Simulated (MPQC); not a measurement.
# [PH2]− (phosphanide): levels of theory compared

Aim: a comparison of 6 runs (HF/3-21G, HF/def2-SVP, HF/3-21++G*, BLYP/6-31+G*, PBE0/def2-SVP, MP2/pcseg-1) of [PH2]− (phosphanide). 

Program for the calculation: MPQC 2.3.1.

4 further runs of the same task are left out: 1 that didn't finish, 3 set aside as unsound or not needed.

**1. Starting point**

[PH2]−: 3 atoms, total charge -1, spin state singlet. As SMILES, `[PH2-]`. Geometry: relaxed at GFN2-xTB.

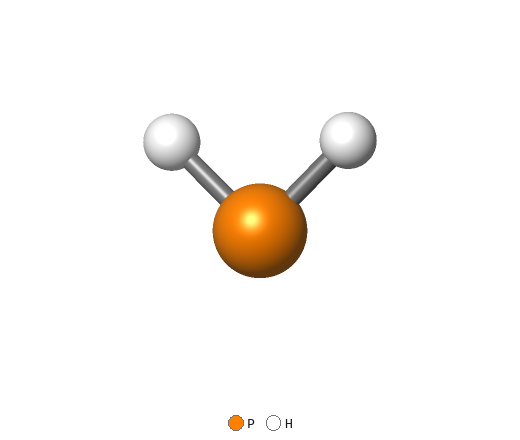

Viewed from a chosen angle; phosphorus orange, hydrogen white.

**2. Energy and forces at HF/3-21G (run 1)**

input.in reads:

```
molecule<Molecule>: (
   symmetry = c1
   unit = angstrom
   { atoms geometry } = {
      P  [ 0.498920 -0.293580 0.245050 ]
      H  [ 0.105590 0.990220 0.165130 ]
      H  [ -0.604500 -0.696650 -0.410180 ]
   }
)
basis<GaussianBasisSet>: (
   name = "3-21G"
   molecule = $:molecule
   basisdir = "."
   puream = yes
)
mpqc: (
   checkpoint = no
   savestate = no
   restart = no
   do_energy = yes
   do_gradient = yes
   optimize = no
   mole<CLHF>: (
      molecule = $:molecule
      basis = $:basis
      total_charge = -1
      memory = 1000000000
      print_evals = yes
      print_npa = yes
      maxiter = 120
      value_accuracy = 1e-08
      guess_wavefunction<ExtendedHuckelWfn>: (
         molecule = $:molecule
         total_charge = -1
         multiplicity = 1
         basis<GaussianBasisSet>: (
            name = "STO-3G"
            molecule = $:molecule
         )
      )
   )
)
```

The basis set 3-21G is read from a file made from the Basis Set Exchange's data (not shown).

Launch:

```
$ mpqc input.in > input.out
```

Output:

```text
MPQC: Massively Parallel Quantum Chemistry
[...]
  CLSCF::init: total charge = -1
[...]
  nbasis = 17
[...]
  iter     1 energy = -339.2170383695 delta = 4.21494e-01
[...]
  LUMO is    10   A =   0.456379
  total scf energy = -340.1008651143
[...]
Value of the MolecularEnergy: -340.1008651143
  Gradient of the MolecularEnergy:
      1   -0.0522405211
      2    0.0307558614
      3   -0.0256569443
      4    0.0109198221
      5   -0.0515045969
      6    0.0005113601
      7    0.0413206991
      8    0.0207487355
      9    0.0251455842
  Function Parameters:
    value_accuracy    = 2.850407e-09 (1.000000e-08) (computed)
[...]
      symmetry = c1
[...]
```

Run time: 0.1 s. Hardware: 1 thread of Arm Neoverse V1, shared host.

**3. Energy and forces at HF/def2-SVP (run 2)**

job.in reads:

```
molecule<Molecule>: (
   symmetry = c1
   unit = angstrom
   { atoms geometry } = {
      P  [ 0.498920      -0.293580       0.245050 ]
      H  [ 0.105590       0.990220       0.165130 ]
      H  [ -0.604500      -0.696650      -0.410180 ]
   }
)
basis<GaussianBasisSet>: (
   name = "def2-SVP"
   molecule = $:molecule
   basisdir = "."
   puream = yes
)
mpqc: (
   checkpoint = no
   savestate = no
   restart = no
   do_energy = yes
   do_gradient = yes
   optimize = no
   mole<CLHF>: (
      molecule = $:molecule
      basis = $:basis
      total_charge = -1
      memory = 1000000000
      print_evals = yes
      print_npa = yes
      maxiter = 120
      value_accuracy = 1e-08
      guess_wavefunction<CLHF>: (
         molecule = $:molecule
         total_charge = -1
         memory = 1000000000
         value_accuracy = 1e-3
         basis<GaussianBasisSet>: (
            name = "STO-3G"
            molecule = $:molecule
         )
      )
   )
)
```

The basis set def2-SVP is read from a file made from the Basis Set Exchange's data (not shown).

Launch:

```
$ mpqc job.in > job.out
```

Output:

```text
MPQC: Massively Parallel Quantum Chemistry
[...]
      CLSCF::init: total charge = -1
[...]
      nbasis = 11
[...]
      iter     1 energy = -337.4441119748 delta = 7.49702e-01
[...]
  LUMO is    10   A =   0.447741
  total scf energy = -341.7331668297
[...]
Value of the MolecularEnergy: -341.7331668297
  Gradient of the MolecularEnergy:
      1   -0.0471518550
      2    0.0277617320
      3   -0.0231575538
      4    0.0104704937
      5   -0.0450308931
      6    0.0009590020
      7    0.0366813613
      8    0.0172691611
      9    0.0221985518
  Function Parameters:
    value_accuracy    = 5.361413e-09 (1.000000e-08) (computed)
[...]
      symmetry = c1
[...]
```

It took 0.18 s on 1 thread of Arm Neoverse V1, shared host.

Runs 3 to 5 aren't shown in full; the table further down has their settings and results.

**4. Energy and forces at MP2/pcseg-1 (run 6)**

job.in reads:

```
molecule<Molecule>: (
   symmetry = c1
   unit = angstrom
   { atoms geometry } = {
      P  [ 0.498920 -0.293580 0.245050 ]
      H  [ 0.105590 0.990220 0.165130 ]
      H  [ -0.604500 -0.696650 -0.410180 ]
   }
)
basis<GaussianBasisSet>: (
   name = "pcseg-1"
   molecule = $:molecule
   basisdir = "."
   puream = yes
)
mpqc: (
   checkpoint = no
   savestate = no
   restart = no
   do_energy = yes
   do_gradient = yes
   optimize = no
   mole<MBPT2>: (
      molecule = $:molecule
      basis = $:basis
      memory = 1000000000
      method = mp
      nfzc = 5
      reference<CLHF>: (
         molecule = $:molecule
         basis = $:basis
         total_charge = -1
         memory = 1000000000
         print_evals = yes
         maxiter = 120
         value_accuracy = 1e-08
         guess_wavefunction<CLHF>: (
            molecule = $:molecule
            total_charge = -1
            memory = 1000000000
            value_accuracy = 1e-3
            basis<GaussianBasisSet>: (
               name = "MINI (Huzinaga)"
               molecule = $:molecule
            )
         )
      )
   )
)
```

The basis set pcseg-1 is read from a file made from the Basis Set Exchange's data (not shown).

Launch:

```
$ mpqc job.in > job.out
```

Output:

```text
MPQC: Massively Parallel Quantum Chemistry
[...]
      CLSCF::init: total charge = -1
[...]
      nbasis = 11
[...]
      iter     1 energy = -339.8931974039 delta = 7.21905e-01
[...]
  LUMO is    10   A =   0.383766
  total scf energy = -341.8339219730
[...]
  MP2 correlation energy [au]:         -0.121781478763
  MP2 energy [au]:                   -341.955703451758
[...]
Value of the MolecularEnergy: -341.9557034518
  Gradient of the MolecularEnergy:
      1   -0.0453973626
      2    0.0267294836
      3   -0.0222957944
      4    0.0103628461
      5   -0.0426866840
      6    0.0011516295
      7    0.0350345165
      8    0.0159572005
      9    0.0211441649
[...]
        symmetry = c1
[...]
```

Run time: 0.48 s. Hardware: 1 thread of Arm Neoverse V1, shared host.

**5. Overview of the runs**

```
run                               level   starting guess  Cartesian functions  energy (Eh)  HOMO energy (eV)  LUMO energy (eV)  HOMO–LUMO gap (eV)  wall time
  1                            HF/3-21G    huckel STO-3G                   no  -340.100865             -0.40             12.42               12.82      0.1 s
  2                         HF/def2-SVP           STO-3G                   no  -341.733167             -0.18             12.18               12.36     0.18 s
  3   HF/3-21++G* (Cartesian functions)           STO-3G                  yes  -340.219079             -1.14              5.45                6.59     0.14 s
  4  BLYP/6-31+G* (spherical functions)           STO-3G                   no  -342.505913              1.80              4.10                2.30      3.9 s
  5                       PBE0/def2-SVP    huckel STO-3G                   no  -342.268401              2.29              8.78                6.49      3.9 s
  6                         MP2/pcseg-1  MINI (Huzinaga)                   no  -341.955703             -0.77             10.44               11.21     0.48 s
```

**6. Results**

```
                                                    quantity          value
                                         run 6: total energy  -341.95570 Eh
                  run 6: HOMO energy (Hartree–Fock orbitals)       -0.77 eV
                  run 6: LUMO energy (Hartree–Fock orbitals)       10.44 eV
run 6: HOMO–LUMO gap (to an unbound level, set by the basis)       11.21 eV
          run 6: correlation energy (5 core orbitals frozen)     -121.8 mEh
                             run 6: largest force on an atom     2.942 eV/Å
```

What this shows: Over runs 1, 2, 3, 4, 5 the HOMO–LUMO gap runs from 2.30 eV (BLYP/6-31+G*) to 12.82 eV (HF/3-21G). The two ends differ in method and basis. The empty levels of an anion lie above zero and hang on the basis. Totals of different functionals can't be ranked against each other. In runs 4, 5 the HOMO lies above zero, so the outermost electron may be held by the basis alone. All runs together took 8.7 s, the longest 3.9 s.
